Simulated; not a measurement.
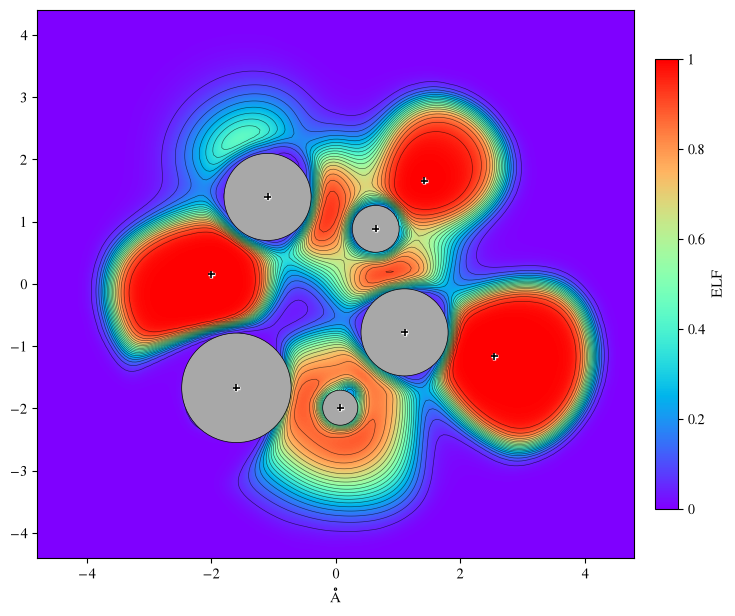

The ELF on a plane through atoms (crosses mark nuclei in the plane; grey discs cover the cores).

Computed with isolated molecule in a Gaussian basis; Kohn-Sham density functional theory, functional PBE0.

Candidates:
A. BeLiNO₃
B. C₄HK
C. CH₅LiOSi₂

Which candidate gave the map?

Answer. Candidate C: CH₅LiOSi₂ on the plane of atoms Li2, Si5 and H10, which holds C, Li, O, Si and H. Si–O (1.59 Å): the ELF peaks at about 0.85 between the atoms; a short, strongly polar bond. Li–O (1.70 Å): the ELF peaks at about 0.90 in the valence shell of O, 0.6 Å from its nucleus, and falls to about 0.25 next to Li: an ionic contact with no shared pair.

Run times: 3 timed runs behind this (inputs of 6 to 10 atoms) took 3.6 to 7.5 s of wall time each, on 2 threads of Arm Neoverse V2. The hosts were shared with other jobs. The program was a development build.
